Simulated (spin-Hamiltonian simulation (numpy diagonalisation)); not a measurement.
# Powder EPR of an O⁻ hole at 9.3 GHz

A spin Hamiltonian for a hole on one oxygen ion (O⁻), solved numerically at 9.3 GHz and averaged over a powder, gives this EPR spectrum. It is a simulation with set parameters, not a fit to a sample.

| parameter | value |
| --- | --- |
| electron spin S | 1/2 |
| g along x, y, z | 2.0439, 2.0523, 2.0011 |
| A(¹⁷O) along x, y, z (MHz) | 51.2, 51.2, −277 |
| isotopes | natural (0.04 % ¹⁷O) |
| microwave frequency (GHz) | 9.3 |
| line width, peak to peak (mT) | 0.8 |

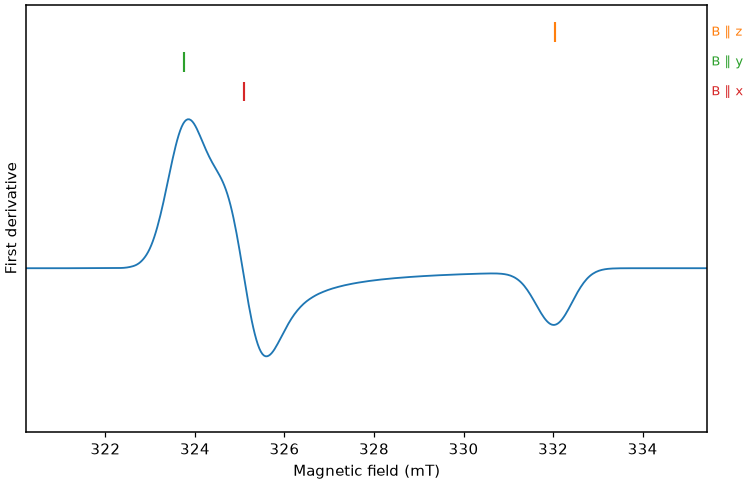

The marks above the curve show where single crystallites absorb with the field along the named axis, hyperfine splitting left out. The main signal is spread out because g depends on direction. It starts near 323.8 mT, where crystallites with the axis of largest g (2.0523) along the field absorb, and ends near 332.0 mT (g = 2.0011). Only 0.04 % of O atoms are ¹⁷O, so its hyperfine splitting of 1.8 to 9.9 mT leaves no more than faint satellites.
